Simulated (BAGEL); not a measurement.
# One shape, several levels: singlet C2H7Si+

Aim: a comparison of 5 runs (HF/cc-pVDZ, B3LYP/6-31G*, B3LYP/cc-pVDZ, PBE0/cc-pVDZ, RI-MP2/cc-pVDZ) of singlet C2H7Si+. 

Program for the calculation: BAGEL 1.2.2.

## 1. The structure to begin with

C2H7Si+ has 10 atoms, charge +1, and is taken as a singlet. As SMILES of the parent species, `CC[SiH2]`. The coordinates come from a PBE0-D4/def2-TZVP relaxation. This is one conformer, not always the lowest. That shape belongs to the parent species and isn't relaxed for this state.

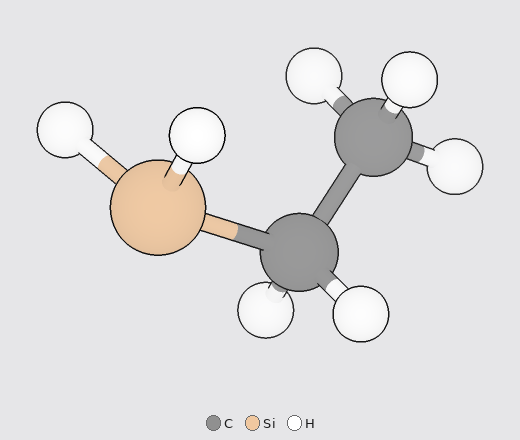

The structure, seen from a chosen angle (carbon grey, silicon light orange, hydrogen white).

## 2. The energy at HF/cc-pVDZ (density fitting with qzvpp-jkfit) (run 1)

calc.json reads:

```json
{ "bagel": [

{
  "title": "molecule",
  "basis": "cc-pvdz.json",
  "df_basis": "qzvpp-jkfit",
  "angstrom": true,
  "geometry": [
    { "atom": "C", "xyz": [      -0.795600,       0.528400,      -0.645600 ] },
    { "atom": "C", "xyz": [      -0.153600,      -0.745600,      -0.096400 ] },
    { "atom": "Si", "xyz": [       1.313800,      -0.405300,       1.031300 ] },
    { "atom": "H", "xyz": [      -1.643600,       0.295400,      -1.296300 ] },
    { "atom": "H", "xyz": [      -0.082300,       1.114700,      -1.230000 ] },
    { "atom": "H", "xyz": [      -1.163500,       1.168900,       0.159600 ] },
    { "atom": "H", "xyz": [       0.186400,      -1.386700,      -0.915900 ] },
    { "atom": "H", "xyz": [      -0.887500,      -1.332500,       0.465000 ] },
    { "atom": "H", "xyz": [       0.908800,       0.394100,       2.224400 ] },
    { "atom": "H", "xyz": [       2.400000,       0.317200,       0.306900 ] }
  ]
},

{ "title": "hf", "charge": 1 },

{ "title": "print", "file": "orbitals.molden", "orbitals": true }

]}
```

The basis set cc-pVDZ is read from a file made from the Basis Set Exchange's data (not shown).

Run with:

```console
$ BAGEL_NUM_THREADS=1 BAGEL calc.json > calc.out
```

The log of the run:

```text
* using 1 threads per process

  ===============================================================
  ===============================================================

  *** Geometry ***

  { "atom" : "C", "xyz" : [     -1.503466,      0.998531,     -1.220007 ] },
  { "atom" : "C", "xyz" : [     -0.290262,     -1.408980,     -0.182170 ] },
  { "atom" : "Si", "xyz" : [      2.482722,     -0.765906,      1.948875 ] },
  { "atom" : "H", "xyz" : [     -3.105954,      0.558225,     -2.449652 ] },
  { "atom" : "H", "xyz" : [     -0.155524,      2.106478,     -2.324363 ] },
  { "atom" : "H", "xyz" : [     -2.198696,      2.208901,      0.301600 ] },
  { "atom" : "H", "xyz" : [      0.352245,     -2.620483,     -1.730800 ] },
  { "atom" : "H", "xyz" : [     -1.677132,     -2.518060,      0.878723 ] },
  { "atom" : "H", "xyz" : [      1.717383,      0.744741,      4.203507 ] },
  { "atom" : "H", "xyz" : [      4.535343,      0.599421,      0.579957 ] },

  Number of auxiliary basis functions:      404

  Since a DF basis is specified, we compute 2- and 3-index integrals:
    o Being stored without compression. Storage requirement is 0.021 GB

  Number of basis functions:       81
  Number of electrons      :       33

    * METHOD: MOLECULE                             0.46

  *** RHF ***

  === Nuclear Repulsion ===
   104.5158240506

      * DIIS with orbital gradients will be used.

  === RHF iteration (cc-pvdz.json) ===
      0       -368.29875400          0.01354802           0.08
      1       -368.39949599          0.00693458           0.08
      2       -368.41900288          0.00161848           0.09
      3       -368.42077637          0.00022531           0.07
      4       -368.42082763          0.00008201           0.07
      5       -368.42083475          0.00003334           0.08
      6       -368.42083596          0.00001024           0.07
      7       -368.42083615          0.00000426           0.07
      8       -368.42083619          0.00000128           0.06
      9       -368.42083619          0.00000049           0.07
     10       -368.42083619          0.00000016           0.08
     11       -368.42083619          0.00000005           0.08
     12       -368.42083619          0.00000001           0.08
     13       -368.42083619          0.00000000           0.08
    * SCF iteration converged.

    * Permanent dipole moment:
           (   -1.089729,     0.680373,    -0.874519) a.u.

    * METHOD: HF                                   1.35

    * METHOD: PRINT                                0.01

  ===============================================================
```

It took 2.3 s on 1 thread of Intel Xeon at 2.50GHz (Skylake/Cascade Lake), shared host; peak memory 0.092 GiB.

## 3. The energy at B3LYP/6-31G(d) (density fitting with qzvpp-jkfit, spherical functions) (run 2)

job.json reads:

```json
{ "bagel" : [

{
  "title" : "molecule",
  "basis" : "6-31gs.json",
  "df_basis" : "qzvpp-jkfit",
  "angstrom" : true,
  "geometry" : [
    { "atom" : "C", "xyz" : [      -0.795600,       0.528400,      -0.645600 ] },
    { "atom" : "C", "xyz" : [      -0.153600,      -0.745600,      -0.096400 ] },
    { "atom" : "Si", "xyz" : [       1.313800,      -0.405300,       1.031300 ] },
    { "atom" : "H", "xyz" : [      -1.643600,       0.295400,      -1.296300 ] },
    { "atom" : "H", "xyz" : [      -0.082300,       1.114700,      -1.230000 ] },
    { "atom" : "H", "xyz" : [      -1.163500,       1.168900,       0.159600 ] },
    { "atom" : "H", "xyz" : [       0.186400,      -1.386700,      -0.915900 ] },
    { "atom" : "H", "xyz" : [      -0.887500,      -1.332500,       0.465000 ] },
    { "atom" : "H", "xyz" : [       0.908800,       0.394100,       2.224400 ] },
    { "atom" : "H", "xyz" : [       2.400000,       0.317200,       0.306900 ] }
  ]
},

{
  "title" : "ks",
  "xc_func" : "b3lyp",
  "charge" : 1
},

{
  "title" : "print",
  "file" : "orbitals.molden",
  "orbitals" : true
}

]}
```

The basis set 6-31G* is read from a file made from the Basis Set Exchange's data (not shown).

Run with:

```console
$ BAGEL_NUM_THREADS=1 BAGEL job.json > job.out
```

The log of the run:

```text
* using 1 threads per process

  ===============================================================
  ===============================================================

  *** Geometry ***

  { "atom" : "C", "xyz" : [     -1.503466,      0.998531,     -1.220007 ] },
  { "atom" : "C", "xyz" : [     -0.290262,     -1.408980,     -0.182170 ] },
  { "atom" : "Si", "xyz" : [      2.482722,     -0.765906,      1.948875 ] },
  { "atom" : "H", "xyz" : [     -3.105954,      0.558225,     -2.449652 ] },
  { "atom" : "H", "xyz" : [     -0.155524,      2.106478,     -2.324363 ] },
  { "atom" : "H", "xyz" : [     -2.198696,      2.208901,      0.301600 ] },
  { "atom" : "H", "xyz" : [      0.352245,     -2.620483,     -1.730800 ] },
  { "atom" : "H", "xyz" : [     -1.677132,     -2.518060,      0.878723 ] },
  { "atom" : "H", "xyz" : [      1.717383,      0.744741,      4.203507 ] },
  { "atom" : "H", "xyz" : [      4.535343,      0.599421,      0.579957 ] },

  Number of auxiliary basis functions:      404

  Since a DF basis is specified, we compute 2- and 3-index integrals:
    o Being stored without compression. Storage requirement is 0.012 GB

  Number of basis functions:       60
  Number of electrons      :       33

    * METHOD: MOLECULE                             0.38

  *** Kohn-Sham DFT ***

    * Removing 17683 points whose weight is below 1.00e-10
    * Grid points: 131377

  === Nuclear Repulsion ===
   104.5158240506

       - DIIS with orbital gradients will be used.

  === KS iteration (b3lyp / 6-31gs.json) ===
      0       -346.93101424          0.14602984           0.74
      1       -337.68332499          0.18019666           0.58
      2       -349.07610090          0.15393255           0.63
      3       -368.59408972          0.06031610           0.55
      4       -369.52052245          0.01517904           0.65
      5       -369.52236382          0.01289135           0.59
      6       -369.57094663          0.00140036           0.53
      7       -369.57134715          0.00066717           0.58
      8       -369.57147837          0.00018688           0.52
      9       -369.57148989          0.00002385           0.64
     10       -369.57149011          0.00000445           0.73
     11       -369.57149012          0.00000171           0.58
     12       -369.57149012          0.00000090           0.60
     13       -369.57149012          0.00000022           0.58
     14       -369.57149012          0.00000004           0.60
     15       -369.57149012          0.00000002           0.69
     16       -369.57149012          0.00000000           0.61
    * SCF iteration converged.

    * Permanent dipole moment:
           (   -0.873616,     0.555451,    -0.701465) a.u.

    * METHOD: KS                                  11.66

    * METHOD: PRINT                                0.00

  ===============================================================
```

Run time: 13 s. Hardware: 1 thread of Intel Xeon at 2.50GHz (Skylake/Cascade Lake), shared host; peak memory 0.37 GiB.

Runs 3 to 4 aren't shown in full; the table further down has their settings and results.

## 4. The energy at RI-MP2/cc-pVDZ (density fitting with qzvpp-jkfit) (run 5)

input.json reads:

```json
{ "bagel": [

{
  "title": "molecule",
  "basis": "cc-pvdz.json",
  "df_basis": "qzvpp-jkfit",
  "angstrom": "true",
  "geometry": [
    { "atom": "C", "xyz": [   -0.795600,    0.528400,   -0.645600 ] },
    { "atom": "C", "xyz": [   -0.153600,   -0.745600,   -0.096400 ] },
    { "atom": "Si", "xyz": [    1.313800,   -0.405300,    1.031300 ] },
    { "atom": "H", "xyz": [   -1.643600,    0.295400,   -1.296300 ] },
    { "atom": "H", "xyz": [   -0.082300,    1.114700,   -1.230000 ] },
    { "atom": "H", "xyz": [   -1.163500,    1.168900,    0.159600 ] },
    { "atom": "H", "xyz": [    0.186400,   -1.386700,   -0.915900 ] },
    { "atom": "H", "xyz": [   -0.887500,   -1.332500,    0.465000 ] },
    { "atom": "H", "xyz": [    0.908800,    0.394100,    2.224400 ] },
    { "atom": "H", "xyz": [    2.400000,    0.317200,    0.306900 ] }
  ]
},
{ "title": "hf", "charge": 1 },
{ "title": "mp2", "charge": 1, "ncore": 7 }

]}
```

The basis set cc-pVDZ is read from a file made from the Basis Set Exchange's data (not shown).

Run with:

```console
$ BAGEL_NUM_THREADS=1 BAGEL input.json > input.out
```

The log of the run:

```text
* using 1 threads per process

  ===============================================================
  ===============================================================

  *** Geometry ***

  { "atom" : "C", "xyz" : [     -1.503466,      0.998531,     -1.220007 ] },
  { "atom" : "C", "xyz" : [     -0.290262,     -1.408980,     -0.182170 ] },
  { "atom" : "Si", "xyz" : [      2.482722,     -0.765906,      1.948875 ] },
  { "atom" : "H", "xyz" : [     -3.105954,      0.558225,     -2.449652 ] },
  { "atom" : "H", "xyz" : [     -0.155524,      2.106478,     -2.324363 ] },
  { "atom" : "H", "xyz" : [     -2.198696,      2.208901,      0.301600 ] },
  { "atom" : "H", "xyz" : [      0.352245,     -2.620483,     -1.730800 ] },
  { "atom" : "H", "xyz" : [     -1.677132,     -2.518060,      0.878723 ] },
  { "atom" : "H", "xyz" : [      1.717383,      0.744741,      4.203507 ] },
  { "atom" : "H", "xyz" : [      4.535343,      0.599421,      0.579957 ] },

  Number of auxiliary basis functions:      404

  Since a DF basis is specified, we compute 2- and 3-index integrals:
    o Being stored without compression. Storage requirement is 0.021 GB

  Number of basis functions:       81
  Number of electrons      :       33

    * METHOD: MOLECULE                             0.44

  *** RHF ***

  === Nuclear Repulsion ===
   104.5158240506

      * DIIS with orbital gradients will be used.

  === RHF iteration (cc-pvdz.json) ===
      0       -368.29875400          0.01354802           0.07
      1       -368.39949599          0.00693458           0.07
      2       -368.41900288          0.00161848           0.08
      3       -368.42077637          0.00022531           0.07
      4       -368.42082763          0.00008201           0.09
      5       -368.42083475          0.00003334           0.09
      6       -368.42083596          0.00001024           0.11
      7       -368.42083615          0.00000426           0.06
      8       -368.42083619          0.00000128           0.06
      9       -368.42083619          0.00000049           0.06
     10       -368.42083619          0.00000016           0.07
     11       -368.42083619          0.00000005           0.08
     12       -368.42083619          0.00000001           0.08
     13       -368.42083619          0.00000000           0.08
    * SCF iteration converged.

    * Permanent dipole moment:
           (   -1.089729,     0.680373,    -0.874519) a.u.

    * METHOD: HF                                   1.32

  *** RHF ***

  === Nuclear Repulsion ===
   104.5158240506

      * DIIS with orbital gradients will be used.

  === RHF iteration (cc-pvdz.json) ===
      0       -368.42083619          0.00000000           0.08
    * SCF iteration converged.

    * Permanent dipole moment:
           (   -1.089728,     0.680373,    -0.874519) a.u.

  === DF-MP2 calculation ===

    * freezing 7 orbitals
    * 3-index integral transformation done
    * assembly done

      MP2 correlation energy:   -0.3737736727      0.05

      MP2 total energy:       -368.7946098667

    * METHOD: MP2                                  0.24

  ===============================================================
```

Run time: 2.6 s. Hardware: 1 thread of Intel Xeon at 2.50GHz (Skylake/Cascade Lake), shared host; peak memory 0.093 GiB.

## 5. The series

```
run                                                                 level  frozen core orbitals  energy (Eh)  HOMO energy (eV)  LUMO energy (eV)  HOMO–LUMO gap (eV)  wall time
  1                         HF/cc-pVDZ (density fitting with qzvpp-jkfit)                     –  -368.420836            -17.58             -6.78               10.80      2.3 s
  2  B3LYP/6-31G* (density fitting with qzvpp-jkfit, spherical functions)                     –  -369.571490            -14.35            -10.35                3.99       13 s
  3                      B3LYP/cc-pVDZ (density fitting with qzvpp-jkfit)                     –  -369.588616            -14.34            -10.36                3.98       17 s
  4                       PBE0/cc-pVDZ (density fitting with qzvpp-jkfit)                     –  -369.340955            -14.54            -10.12                4.41       17 s
  5                     RI-MP2/cc-pVDZ (density fitting with qzvpp-jkfit)                     7  -368.794610                 –                 –                   –      2.6 s
```

## 6. Results

| quantity | value |
| --- | --- |
| run 5: total energy | -368.79461 Eh |
| run 5: correlation energy (7 core orbitals frozen) | -373.8 mEh |

**Reading.** Over runs 1, 2, 3, 4 the HOMO–LUMO gap runs from 3.98 eV (B3LYP/cc-pVDZ) to 10.80 eV (HF/cc-pVDZ). Exact exchange widens orbital gaps. Totals of different functionals can't be ranked against each other. All runs together took 52 s, the longest 17 s.
